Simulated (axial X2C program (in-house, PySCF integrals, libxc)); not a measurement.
**HsP⁻: relativistic diatomic calculation**

System: HsP⁻, single determinant with Ω = 1 (not the lowest found). The distance is the PBE0 minimum at charge −1.
Method: expectation values, HF and Kohn-Sham, two-component X2C with atomic mean-field Coulomb and Gaunt terms, Hs dyall-acv3z, P dyall-av3z (cores contracted) (axial X2C program (in-house, PySCF integrals, libxc)).

### Input file
```
{"zs": [108, 15], "q": -1, "bas": ["dyall-acv3z", "dyall-av3z"], "r0": 2.27, "levels": ["PBE0", "HF", "r2SCAN", "TPSSh", "BHandHLYP"], "nst": 3}
```

The line is the task of a batch: nuclear charges, charge, bases, the levels to run, a first guess of the distance and further settings. This report covers the levels named above. The log is that of the reference distance, started from orbitals converged before.

Hardware: 1 thread of Arm Neoverse N1, 98 GiB of memory available, shared host.

The run was one of a batch that the task file lists, launched with:
```bash
python <driver script> task.json out
```

### Log
```
two-component X2C + atomic mean field  PBE0
basis functions 292  fitting functions 1322  grid points 5083
iter        total energy     max residual
   1     -43118.490067807     4.20e-06
   2     -43118.490067810     4.71e-06
   3     -43118.490067811     3.88e-06
converged
one-electron -58864.21652075  Coulomb 16088.70036741  exact exchange -169.39970152  xc functional -522.36776610  nuclear repulsion 403.41980315  atomic mean-field constant -54.62625000
```

### Expectation values by level of theory

```
                                             quantity   PBE0     HF  r2SCAN  TPSSh  BHandHLYP
effective field for an electron dipole moment (GV/cm)   21.0   −100    54.1   27.7       12.1
           field gradient at the first nucleus (a.u.)  −12.1  −22.8   −10.4  −11.5      −13.5
          field gradient at the second nucleus (a.u.)  −1.12  −1.65  −0.959  −1.01      −1.31
                           A∥/gI, first nucleus (MHz)   1110   2880    2840    406       1790
                          A∥/gI, second nucleus (MHz)  −73.3   −121   −60.8  −60.2       −108
```

Each column comes from one determinant with 2 or more unpaired spinors, which can mix states, in a basis with contracted cores. The levels disagree widely: the effective field runs from −100 to 54.1 GV/cm, A∥/gI at the first nucleus runs from 406 to 2880 MHz, A∥/gI at the second nucleus runs from −121 to −60.2 MHz and the field gradient at the first nucleus runs from −22.8 to −10.4 a.u. They may not all have settled in the same state, and these values aren't reliable properties of the molecule.

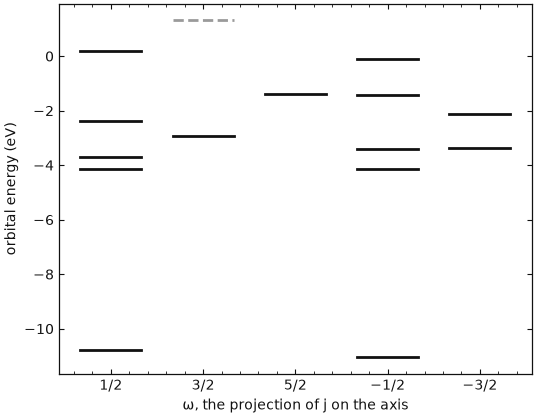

*Orbital energies (PBE0) near the frontier at 2.12 Å, filled (solid) and empty (dashed).*

The highest filled spinor (1/2; 36 % Hs p, 27 % P p) lies at 0.20 eV, the lowest empty one (3/2; 68 % Hs d, 20 % P p) at 1.31 eV. A filled level above zero is held only by the finite basis .

### Summary

- outcome: converged; the levels of theory disagree widely; a filled level lies above zero
- wall time: 24 s
- peak memory: 0.59 GiB

### Notes

The highest filled level (PBE0, up to 0.20 eV) lies above zero. That is common for anions, where the functional's self-interaction leaves the outer electrons unbound; only the finite basis holds them, so such levels depend on it.
